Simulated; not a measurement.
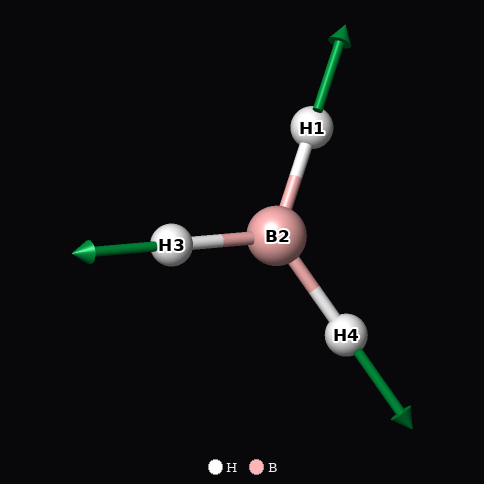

The arrows show one normal mode. Harmonic vibrations computed with RKS PBE0-D4/def2-TZVP at a stationary point of the same level.

### Describe the motion.

Mostly in-phase stretching of 3 B–H bonds.

### At what wavenumber does it lie?

2557 cm⁻¹; it is mode 4 of 6 counted from the lowest.

Run time: the PBE0-D4/def2-TZVP vibrational analysis behind this (4 atoms in its input) took 2.4 s of wall time on 2 threads (processor not recorded). The program was a development build.
